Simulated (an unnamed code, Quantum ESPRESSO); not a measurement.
# LiY (Pm-3m): what a setting does to the phonons

Wanted: convergence of the phonon frequencies of LiY (Pm-3m).

Method: DFT PBEsol, scalar-relativistic, plane waves, GBRV ultrasoft pseudopotentials, in Quantum ESPRESSO 7.5.

The structure was built from a prototype and need not be the compound's stable phase.

## Step 1: The starting structure

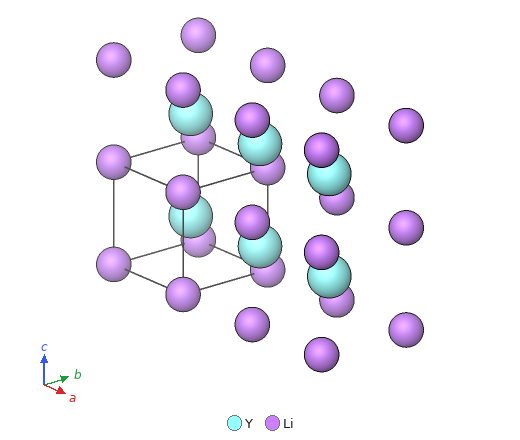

The starting structure, seen from a free direction (yttrium teal, lithium purple). 3×1×2 cells are drawn. Some periodic images of atoms are drawn too.

Coordinates:

```cif
data_structure
_symmetry_space_group_name_H-M 'P 1'
_symmetry_Int_Tables_number 1
_cell_length_a 3.5208
_cell_length_b 3.5208
_cell_length_c 3.5208
_cell_angle_alpha 90.000
_cell_angle_beta 90.000
_cell_angle_gamma 90.000
_cell_volume 43.64
loop_
_atom_site_label
_atom_site_type_symbol
_atom_site_fract_x
_atom_site_fract_y
_atom_site_fract_z
_atom_site_occupancy
Y1 Y 0.50000 0.50000 0.50000 1
Li2 Li 0.00000 0.00000 0.00000 1
```

## Step 2: A probe with smearing

A cheap run with smearing and empty bands tells whether the crystal has a gap, which decides between fixed occupations and smearing later on.

Contents of probe.in:

```
&CONTROL
  calculation = 'scf'
  prefix      = 'x'
  outdir      = './tmp'
  pseudo_dir  = './pseudo'
  tprnfor     = .true.
  tstress     = .true.
  verbosity   = 'high'
/
&SYSTEM
  ibrav       = 1
  celldm(1)   = 6.65334774
  nat         = 2
  ntyp        = 2
  ecutwfc     = 45.0
  ecutrho     = 270.0
  occupations = 'smearing'
  smearing    = 'gaussian'
  degauss     = 0.01
/
&ELECTRONS
  conv_thr         = 1.0d-07
  mixing_beta      = 0.7
  electron_maxstep = 100
/
ATOMIC_SPECIES
 Y      88.9058  Y.upf
 Li      6.9400  Li.upf
ATOMIC_POSITIONS crystal
 Y      0.500000000   0.500000000   0.500000000
 Li     0.000000000   0.000000000   0.000000000
K_POINTS automatic
 6 6 6 0 0 0
```

Command:

```console
$ OMP_NUM_THREADS=1 mpirun -n 4 pw.x -nk 4 -in probe.in > probe.out
```

The program printed:

```text
[banners, grids, parts of the stress and lines that vanish by symmetry left out]
Program PWSCF v.7.5
     bravais-lattice index     =            1
     lattice parameter (alat)  =       6.6533  a.u.
[...]
kinetic-energy cutoff     =      45.0000  Ry
     charge density cutoff     =     270.0000  Ry
     scf convergence threshold =      1.0E-07
[...]
Exchange-correlation= SLA  PW   PSX  PSC
                           (   1   4  10   8   0   0   0)
[...]
48 Sym. Ops., with inversion, found
[...]
(     0          1          0      )
                  (     0          0          1      )
[...]
(  0.0000000  1.0000000  0.0000000 )
                  (  0.0000000  0.0000000  1.0000000 )
[...]
(     0         -1          0      )
                  (     0          0          1      )
[...]
(  0.0000000 -1.0000000  0.0000000 )
[...]
(     0          0          1      )
                  (     1          0          0      )
[...]
( -1.0000000  0.0000000  0.0000000 )
                  (  0.0000000  1.0000000  0.0000000 )
[...]
number of k points=    20  Gaussian smearing, width (Ry)=  0.0100
[...]
End of self-consistent calculation
[...]
the Fermi energy is     7.8681 ev
!    total energy              =    -106.99729793 Ry
[...]
convergence has been achieved in   6 iterations
[...]
atom    1 type  1   force =     0.00000000    0.00000000    0.00000000
     atom    2 type  2   force =     0.00000000    0.00000000    0.00000000
[...]
Total force =     0.000000     Total SCF correction =     0.000000
[...]
total   stress  (Ry/bohr**3)                   (kbar)     P=       53.64
[...]
XML data file, charge density, pseudopotentials, collected wavefunctions

   JOB DONE.
```

The job ended after 2.1 s (4 MPI ranks of Arm Neoverse V2, shared host; 8.2 s of CPU time).

Numbers from this step:

| Property | Result |
| --- | --- |
| volume per atom | 21.82 Å³ |
| pressure | 5.364 GPa |
| gap on the k-mesh | 0 eV |

No gap opens on this mesh, so smearing is kept; the start stands at 5.4 GPa.

## Step 3: Relaxation

The harmonic expansion starts where the forces on the atoms vanish, and stress shifts the frequencies, so cell and atoms are relaxed with tight thresholds.

Contents of relax.in:

```
&CONTROL
  calculation   = 'vc-relax'
  prefix        = 'x'
  outdir        = './tmp'
  pseudo_dir    = './pseudo'
  tprnfor       = .true.
  tstress       = .true.
  forc_conv_thr = 2.0d-05
  etot_conv_thr = 1.0d-07
  nstep         = 40
/
&SYSTEM
  ibrav       = 1
  celldm(1)   = 6.65334774
  nat         = 2
  ntyp        = 2
  ecutwfc     = 45.0
  ecutrho     = 270.0
  occupations = 'smearing'
  smearing    = 'mv'
  degauss     = 0.02
/
&ELECTRONS
  conv_thr         = 1.0d-11
  mixing_beta      = 0.7
  electron_maxstep = 100
/
&IONS
/
&CELL
  press_conv_thr = 0.1
/
ATOMIC_SPECIES
 Y      88.9058  Y.upf
 Li      6.9400  Li.upf
ATOMIC_POSITIONS crystal
 Y      0.500000000   0.500000000   0.500000000
 Li     0.000000000   0.000000000   0.000000000
K_POINTS automatic
 10 10 10 0 0 0
```

Command:

```console
$ OMP_NUM_THREADS=1 mpirun -n 4 pw.x -nk 4 -in relax.in > relax.out
```

The program printed:

```text
[banners, grids, parts of the stress and lines that vanish by symmetry left out]
[banner, memory and clock lines left out]
Program PWSCF v.7.5

[...]
kinetic-energy cutoff     =      45.0000  Ry
     charge density cutoff     =     270.0000  Ry
     scf convergence threshold =      1.0E-11
[...]
energy convergence thresh.=      1.0E-07
     force convergence thresh. =      2.0E-05
     press convergence thresh. =      1.0E-01
     Exchange-correlation= SLA  PW   PSX  PSC
                           (   1   4  10   8   0   0   0)
[...]
48 Sym. Ops., with inversion, found
[...]
number of k points=    56  Marzari-Vanderbilt smearing, width (Ry)=  0.0200
[...]
End of self-consistent calculation
[...]
the Fermi energy is     7.8674 ev
!    total energy              =    -106.99706197 Ry
[...]
convergence has been achieved in  10 iterations
[...]
atom    1 type  1   force =     0.00000000    0.00000000    0.00000000
     atom    2 type  2   force =     0.00000000    0.00000000    0.00000000
     Total force =     0.000000     Total SCF correction =     0.000000
[...]
total   stress  (Ry/bohr**3)                   (kbar)     P=       54.36
[...]
number of bfgs steps    =   0
[...]
CELL_PARAMETERS (alat=  6.65334774)
[...]
ATOMIC_POSITIONS (crystal)
Y                0.5000000000        0.5000000000        0.5000000000
Li               0.0000000000        0.0000000000        0.0000000000
[...]
New effective cutoffs (rho, wfc):  264.42   44.17
[...]
End of self-consistent calculation
[...]
the Fermi energy is     7.6045 ev
!    total energy              =    -106.99973018 Ry
[...]
convergence has been achieved in   7 iterations
[...]
atom    1 type  1   force =     0.00000000    0.00000000    0.00000000
     atom    2 type  2   force =     0.00000000    0.00000000    0.00000000
     Total force =     0.000000     Total SCF correction =     0.000000
[...]
total   stress  (Ry/bohr**3)                   (kbar)     P=       41.16
[...]
number of bfgs steps    =   1
[...]
CELL_PARAMETERS (alat=  6.65334774)
[...]
ATOMIC_POSITIONS (crystal)
Y                0.5000000000        0.5000000000        0.5000000000
Li               0.0000000000        0.0000000000        0.0000000000
[...]
New effective cutoffs (rho, wfc):  259.18   43.30
[...]
End of self-consistent calculation
[...]
the Fermi energy is     7.3258 ev
!    total energy              =    -107.00189139 Ry
[...]
convergence has been achieved in   8 iterations
[...]
atom    1 type  1   force =     0.00000000    0.00000000    0.00000000
     atom    2 type  2   force =     0.00000000    0.00000000    0.00000000
     Total force =     0.000000     Total SCF correction =     0.000000
[...]
total   stress  (Ry/bohr**3)                   (kbar)     P=       27.94
[...]
number of bfgs steps    =   2
[...]
CELL_PARAMETERS (alat=  6.65334774)
[...]
ATOMIC_POSITIONS (crystal)
[...]
New effective cutoffs (rho, wfc):  251.60   42.03
[...]
End of self-consistent calculation
[...]
the Fermi energy is     6.9266 ev
!    total energy              =    -107.00372168 Ry
[...]
convergence has been achieved in  10 iterations
[...]
atom    1 type  1   force =     0.00000000    0.00000000    0.00000000
     atom    2 type  2   force =     0.00000000    0.00000000    0.00000000
     Total force =     0.000000     Total SCF correction =     0.000000
[...]
total   stress  (Ry/bohr**3)                   (kbar)     P=       10.51
[...]
number of bfgs steps    =   3
[...]
CELL_PARAMETERS (alat=  6.65334774)
[...]
ATOMIC_POSITIONS (crystal)
[...]
New effective cutoffs (rho, wfc):  246.97   41.26
[...]
End of self-consistent calculation
[...]
the Fermi energy is     6.6848 ev
!    total energy              =    -107.00407144 Ry
[...]
convergence has been achieved in  10 iterations
[...]
atom    1 type  1   force =     0.00000000    0.00000000    0.00000000
     atom    2 type  2   force =     0.00000000    0.00000000    0.00000000
     Total force =     0.000000     Total SCF correction =     0.000000
[...]
total   stress  (Ry/bohr**3)                   (kbar)     P=        0.85
[...]
number of bfgs steps    =   4
[...]
CELL_PARAMETERS (alat=  6.65334774)
[...]
ATOMIC_POSITIONS (crystal)
[...]
New effective cutoffs (rho, wfc):  246.56   41.19
[...]
End of self-consistent calculation
[...]
the Fermi energy is     6.6634 ev
!    total energy              =    -107.00407396 Ry
[...]
convergence has been achieved in   8 iterations
[...]
atom    1 type  1   force =     0.00000000    0.00000000    0.00000000
     atom    2 type  2   force =     0.00000000    0.00000000    0.00000000
     Total force =     0.000000     Total SCF correction =     0.000000
[...]
total   stress  (Ry/bohr**3)                   (kbar)     P=        0.03
[...]
number of bfgs steps    =   5
[...]
CELL_PARAMETERS (alat=  6.65334774)
[...]
ATOMIC_POSITIONS (crystal)
[...]
New effective cutoffs (rho, wfc):  246.54   41.19
[...]
End of self-consistent calculation
[...]
the Fermi energy is     6.6626 ev
!    total energy              =    -107.00407397 Ry
[...]
convergence has been achieved in   5 iterations
[...]
atom    1 type  1   force =     0.00000000    0.00000000    0.00000000
     atom    2 type  2   force =     0.00000000    0.00000000    0.00000000
     Total force =     0.000000     Total SCF correction =     0.000000
[...]
total   stress  (Ry/bohr**3)                   (kbar)     P=       -0.00
[...]
bfgs converged in   7 scf cycles and   6 bfgs steps
[...]
End of BFGS Geometry Optimization
     Final enthalpy           =    -107.0040739660 Ry
     File ./tmp/x.bfgs deleted, as requested
[...]
CELL_PARAMETERS (alat=  6.65334774)
[...]
ATOMIC_POSITIONS (crystal)
Y                0.5000000000        0.5000000000        0.5000000000
Li               0.0000000000        0.0000000000        0.0000000000
[...]
Final scf calculation at the relaxed structure.
[...]
kinetic-energy cutoff     =      45.0000  Ry
     charge density cutoff     =     270.0000  Ry
     scf convergence threshold =      1.0E-13
[...]
press convergence thresh. =      1.0E-01
     Exchange-correlation= SLA  PW   PSX  PSC
                           (   1   4  10   8   0   0   0)
[...]
48 Sym. Ops., with inversion, found
[...]
number of k points=    56  Marzari-Vanderbilt smearing, width (Ry)=  0.0200
[...]
c_bands:  1 eigenvalues not converged
[...]
End of self-consistent calculation
[...]
the Fermi energy is     6.6619 ev
!    total energy              =    -107.00421931 Ry
[...]
convergence has been achieved in  11 iterations
[...]
atom    1 type  1   force =     0.00000000    0.00000000    0.00000000
     atom    2 type  2   force =     0.00000000    0.00000000    0.00000000
     Total force =     0.000000     Total SCF correction =     0.000000
[...]
total   stress  (Ry/bohr**3)                   (kbar)     P=        0.30
[...]
XML data file, charge density, pseudopotentials, collected wavefunctions
```

The job ended after 29 s (4 MPI ranks; 1.9 min of CPU time).

The steps of the relaxation:

```
step  energy less that of the first step (eV)  largest force (eV/Å)  pressure (GPa)  volume (Å³)
   1                                   0.0000                0.0000            5.44        43.64
   2                                  -0.0363                0.0000            4.12        44.86
   3                                  -0.0657                0.0000            2.79        46.23
   4                                  -0.0906                0.0000            1.05        48.34
   5                                  -0.0954                0.0000            0.08        49.70
   6                                  -0.0954                0.0000            0.00        49.83
   7                                  -0.0954                0.0000            0.00        49.83
   8                                  -0.0974                0.0000            0.03        49.83
```

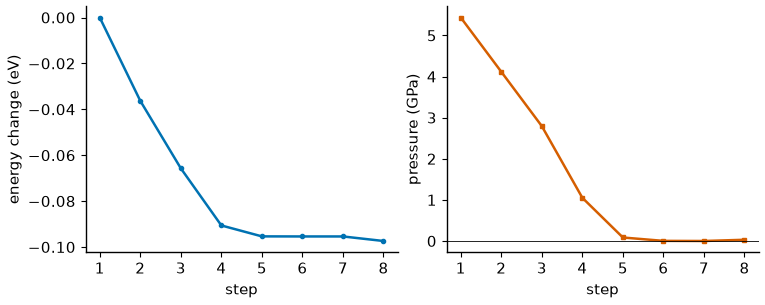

Energy and pressure along the relaxation.

```
conventional cell, symmetrised  before  after   change
                         a (Å)   3.521  3.680   +4.5 %
                         b (Å)   3.521  3.680   +4.5 %
                         c (Å)   3.521  3.680   +4.5 %
              volume (Å³/atom)   21.82  24.92  +14.2 %
```

The relaxed structure:

```
Y Li
1.0
     3.67993    0.00000    0.00000
     0.00000    3.67993    0.00000
     0.00000    0.00000    3.67993
Y Li
1 1
Cartesian
  1.8400 1.8400 1.8400
  0.0000 0.0000 0.0000
```

The last row of the table of steps is pw.x's closing run on a basis chosen anew for the final cell, so its energy can jump.

This step gave:

| Item | Value |
| --- | --- |
| volume per atom | 24.92 Å³ |
| pressure | 0.03 GPa |

The volume changes by +14.2 % from the cell with which this run began.

## Step 4: Ground state

Perturbation theory inherits every error of the wavefunctions, so the threshold is set near the limit of the arithmetic. Smearing stays on, as the first look found no gap above 0.3 eV.

Contents of scf.in:

```
&CONTROL
  calculation = 'scf'
  prefix      = 'x'
  outdir      = './tmp'
  pseudo_dir  = './pseudo'
  tprnfor     = .true.
  tstress     = .true.
/
&SYSTEM
  ibrav       = 1
  celldm(1)   = 6.95406084
  nat         = 2
  ntyp        = 2
  ecutwfc     = 45.0
  ecutrho     = 270.0
  occupations = 'smearing'
  smearing    = 'mv'
  degauss     = 0.02
/
&ELECTRONS
  conv_thr         = 1.0d-12
  mixing_beta      = 0.7
  electron_maxstep = 100
/
ATOMIC_SPECIES
 Y      88.9058  Y.upf
 Li      6.9400  Li.upf
ATOMIC_POSITIONS crystal
 Y      0.500000000   0.500000000   0.500000000
 Li     0.000000000   0.000000000   0.000000000
K_POINTS automatic
 10 10 10 0 0 0
```

Command:

```console
$ OMP_NUM_THREADS=1 mpirun -n 4 pw.x -nk 4 -in scf.in > scf.out
```

The program printed:

```text
[banners, grids, parts of the stress and lines that vanish by symmetry left out]
[banner, memory and clock lines left out]
Program PWSCF v.7.5

[...]
kinetic-energy cutoff     =      45.0000  Ry
     charge density cutoff     =     270.0000  Ry
     scf convergence threshold =      1.0E-12
[...]
Exchange-correlation= SLA  PW   PSX  PSC
                           (   1   4  10   8   0   0   0)
[...]
48 Sym. Ops., with inversion, found
[...]
number of k points=    56  Marzari-Vanderbilt smearing, width (Ry)=  0.0200
[...]
End of self-consistent calculation
[...]
the Fermi energy is     6.6619 ev
!    total energy              =    -107.00421931 Ry
[...]
convergence has been achieved in  10 iterations
[...]
atom    1 type  1   force =     0.00000000    0.00000000    0.00000000
     atom    2 type  2   force =     0.00000000    0.00000000    0.00000000
     Total force =     0.000000     Total SCF correction =     0.000000
[...]
total   stress  (Ry/bohr**3)                   (kbar)     P=        0.30
[...]
XML data file, charge density, pseudopotentials, collected wavefunctions
```

Wall time 5.3 s (4 MPI ranks); 21 s of CPU time.

The cell stands at 0.03 GPa, close enough for phonons.

(Continued in part 2 of 4.)

[Host names and launcher messages were left out of these logs when they were recorded.]

[Logs are printed without paths, hosts, clocks, repeated set-up lines and the standing remarks that a program may print on its own settings, such as how far it seeks lower states.]

[Hosts, paths, dates, database ids (printed as entryN), source tags and the programs' standing remarks are cut or masked in the printed files.]
